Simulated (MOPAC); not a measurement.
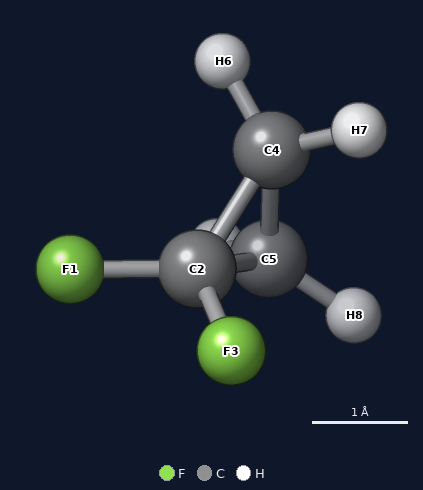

Figure 1. The structure as given in the input (ball-and-stick view, seen at a tilt; atoms are numbered from 1 in the order of the input). Bond lengths as drawn: C–C 1.51 to 1.53 Å, C–F 1.34 Å and C–H 1.09 Å.

# Run report: C$_{3}$H$_{4}$F$_{2}$ (charge +1), single-point calculation

- system: C$_{3}$H$_{4}$F$_{2}$, charge +1, multiplicity 2
- method: PM6, unrestricted (MOPAC 23.2.5)

The geometry was optimised with PM6.

Input (run.mop)
```
DISP UHF DOUBLET CHARGE=1 1SCF PM6 AUX(PRECISION=9) THREADS=1
job C3H4F2

F      1.672772 1    -0.872089 1     0.457157 1
C      0.578047 1    -0.523541 1    -0.225280 1
F      0.657963 1    -1.235741 1    -1.353125 1
C      0.039976 1     0.883702 1    -0.206339 1
C     -0.737668 1    -0.256721 1     0.458756 1
H      0.515219 1     1.643897 1     0.413758 1
H     -0.345019 1     1.335628 1    -1.120568 1
H     -1.668570 1    -0.605401 1     0.011424 1
H     -0.808402 1    -0.297143 1     1.545785 1
```

Machine: 1 thread of Arm Neoverse N1, 98 GiB of memory available, shared host.

Run as:
```bash
mopac run.mop
```

Log
```
MOPAC v23.2.5
PM6 CALCULATION RESULTS

 *  PM6        - The PM6 Hamiltonian to be used
 *  DOUBLET    - SPIN STATE DEFINED AS A DOUBLET
 *  UHF        - UNRESTRICTED HARTREE-FOCK CALCULATION
 *
 *
 *
 *                 CHARGE ON SYSTEM = +1
 *
 *
 *
 *  1SCF       - DO 1 SCF AND THEN STOP
 *  THREADS=1  - MULTI-THREADING NOT USED
 *  AUX        - OUTPUT AUXILIARY INFORMATION
 *  DISP       - PRINT DISPERSION AND HYDROGEN BOND ENERGIES
DISP UHF DOUBLET CHARGE=1 1SCF PM6 AUX(PRECISION=9) THREADS=1
 job C3H4F2

   ATOM   CHEMICAL          X               Y               Z
  NUMBER   SYMBOL      (ANGSTROMS)     (ANGSTROMS)     (ANGSTROMS)

     1       F          1.67277200  *  -0.87208900  *   0.45715700  *
     2       C          0.57804700  *  -0.52354100  *  -0.22528000  *
     3       F          0.65796300  *  -1.23574100  *  -1.35312500  *
     4       C          0.03997600  *   0.88370200  *  -0.20633900  *
     5       C         -0.73766800  *  -0.25672100  *   0.45875600  *
     6       H          0.51521900  *   1.64389700  *   0.41375800  *
     7       H         -0.34501900  *   1.33562800  *  -1.12056800  *
     8       H         -1.66857000  *  -0.60540100  *   0.01142400  *
     9       H         -0.80840200  *  -0.29714300  *   1.54578500  *

          CARTESIAN COORDINATES

    NO.       ATOM           X           Y           Z

     1         F          1.6728     -0.8721      0.4572
     2         C          0.5780     -0.5235     -0.2253
     3         F          0.6580     -1.2357     -1.3531
     4         C          0.0400      0.8837     -0.2063
     5         C         -0.7377     -0.2567      0.4588
     6         H          0.5152      1.6439      0.4138
     7         H         -0.3450      1.3356     -1.1206
     8         H         -1.6686     -0.6054      0.0114
     9         H         -0.8084     -0.2971      1.5458

           Empirical Formula: C3 H4 F2  =     9 atoms

      MOLECULAR POINT GROUP   :   C2v

 DOUBLET STATE CALCULATION

          UHF CALCULATION, NO. OF ALPHA ELECTRONS =   15
                           NO. OF BETA  ELECTRONS =   14

 -------------------------------------------------------------------------------
 DISP UHF DOUBLET CHARGE=1 1SCF PM6 AUX(PRECISION=9) THREADS=1
 job C3H4F2

     1SCF WAS SPECIFIED, SO BFGS WAS NOT USED
     SCF FIELD WAS ACHIEVED

                              PM6 CALCULATION

          FINAL HEAT OF FORMATION =        210.12495 KCAL/MOL =     879.16280 KJ/MOL

          TOTAL ENERGY            =     -31147.95245 KCAL/MOL = ELECTRONIC ENERGY + CORE-CORE REPULSION
          ENERGY OF ATOMS         =      31358.07741 KCAL/MOL
                              SUM =        210.12495 KCAL/MOL
          DISPERSION ENERGY       =          0.00000 KCAL/MOL
                              SUM =        210.12495 KCAL/MOL = FINAL HEAT OF FORMATION

          TOTAL ENERGY            =      -1350.70306 EV
          ELECTRONIC ENERGY       =      -3739.80499 EV
          CORE-CORE REPULSION     =       2389.10193 EV
          COSMO AREA              =        103.43 SQUARE ANGSTROMS
          COSMO VOLUME            =         87.92 CUBIC ANGSTROMS

          IONIZATION POTENTIAL    =         18.144826 EV
          ALPHA SOMO LUMO (EV)    =        -18.281 -5.077
          BETA  SOMO LUMO (EV)    =        -18.145-12.431
          NO. OF ALPHA ELECTRONS  =         15
          NO. OF BETA  ELECTRONS  =         14
          MOLECULAR WEIGHT        =         78.0614         POINT GROUP:  C2v

          MOLECULAR DIMENSIONS (Angstroms)

            Atom       Atom       Distance
            H     9    F     3     3.38155
            F     1    H     7     3.37882
            H     8    H     6     3.16056

          SCF CALCULATIONS        =          1

          WALL-CLOCK TIME         =      0.016 SECONDS
          COMPUTATION TIME        =      0.015 SECONDS

   ATOM   CHEMICAL          X               Y               Z
  NUMBER   SYMBOL      (ANGSTROMS)     (ANGSTROMS)     (ANGSTROMS)

     1       F          1.67277200  *  -0.87208900  *   0.45715700  *
     2       C          0.57804700  *  -0.52354100  *  -0.22528000  *
     3       F          0.65796300  *  -1.23574100  *  -1.35312500  *
     4       C          0.03997600  *   0.88370200  *  -0.20633900  *
     5       C         -0.73766800  *  -0.25672100  *   0.45875600  *
     6       H          0.51521900  *   1.64389700  *   0.41375800  *
     7       H         -0.34501900  *   1.33562800  *  -1.12056800  *
     8       H         -1.66857000  *  -0.60540100  *   0.01142400  *
     9       H         -0.80840200  *  -0.29714300  *   1.54578500  *

                             CARTESIAN COORDINATES

   1    F        1.672772000    -0.872089000     0.457157000
   2    C        0.578047000    -0.523541000    -0.225280000
   3    F        0.657963000    -1.235741000    -1.353125000
   4    C        0.039976000     0.883702000    -0.206339000
   5    C       -0.737668000    -0.256721000     0.458756000
   6    H        0.515219000     1.643897000     0.413758000
   7    H       -0.345019000     1.335628000    -1.120568000
   8    H       -1.668570000    -0.605401000     0.011424000
   9    H       -0.808402000    -0.297143000     1.545785000

           Empirical Formula: C3 H4 F2  =     9 atoms

      MOLECULAR POINT GROUP   :   C2v

          ALPHA EIGENVALUES
 -48.06677 -47.93968 -37.58578 -29.23549 -28.02369 -25.00677 -24.27466 -23.30428
 -22.11452 -21.80304 -21.61646 -20.67658 -20.61927 -19.37100 -18.28065  -5.07665
  -4.22741  -3.94339  -3.26194  -2.60005  -2.10153  -1.93202  -1.62500  -1.44331

           BETA EIGENVALUES
 -48.07354 -47.94572 -37.36739 -28.52983 -27.84920 -24.24365 -24.06345 -23.23666
 -21.78456 -21.50038 -21.32279 -20.20941 -19.24998 -18.14483 -12.43067  -4.93053
  -4.16785  -3.73268  -3.14479  -2.59520  -1.91105  -1.53264  -1.35297  -1.23009

              NET ATOMIC CHARGES AND DIPOLE CONTRIBUTIONS

  ATOM NO.   TYPE          CHARGE      No. of ELECS.   s-Pop       p-Pop
    1          F          -0.047342        7.0473     1.97320     5.07415
    2          C           0.322949        3.6771     1.11286     2.56419
    3          F          -0.047347        7.0473     1.97320     5.07415
    4          C          -0.285607        4.2856     1.14077     3.14484
    5          C          -0.285606        4.2856     1.14077     3.14484
    6          H           0.335620        0.6644     0.66438
    7          H           0.335860        0.6641     0.66414
    8          H           0.335823        0.6642     0.66418
    9          H           0.335651        0.6643     0.66435
 DIPOLE           X         Y         Z       TOTAL
 POINT-CHG.    -4.890     4.415     1.852     6.844
 HYBRID        -0.142     0.129     0.055     0.200
 SUM           -5.032     4.544     1.907     7.043

          ATOMIC ORBITAL ELECTRON POPULATIONS

     Atom    s        px        py        pz
    1  F   1.97320   1.39996   1.90951   1.76467
    2  C   1.11286   0.84759   0.86446   0.85213
    3  F   1.97320   1.96924   1.72531   1.37960
    4  C   1.14077   1.09422   1.05756   0.99306
    5  C   1.14077   1.06443   1.09670   0.98371
    6  H   0.66438
    7  H   0.66414
    8  H   0.66418
    9  H   0.66435

                    (SZ)    =    0.500000
                    (S**2)  =    0.753899

          ATOMIC ORBITAL SPIN POPULATIONS

    Atom   Total    s     px     py     pz
         Atomic
    1  F -0.0027 -0.000 -0.002 -0.001 -0.000
    2  C -0.0268 -0.004 -0.007 -0.012 -0.004
    3  F -0.0028 -0.000 -0.000 -0.001 -0.001
    4  C  0.2673 -0.010  0.071  0.001  0.205
    5  C  0.2673 -0.010  0.063  0.011  0.203
    6  H  0.1243  0.124
    7  H  0.1246  0.125
    8  H  0.1245  0.125
    9  H  0.1243  0.124

 *                    *
 * JOB ENDED NORMALLY *
 *                    *

 TOTAL JOB TIME:             0.02 SECONDS

 == MOPAC DONE ==
```

Results in brief

- outcome: converged
- total energy: −49.637422 hartree
- dispersion energy: 0.000000 hartree
- heat of formation: 210.12 kcal/mol
- basis functions: 24
- ⟨S²⟩: 0.754
- peak memory: 0.086 GiB

Remarks

MOPAC's energies along a path are heats of formation.
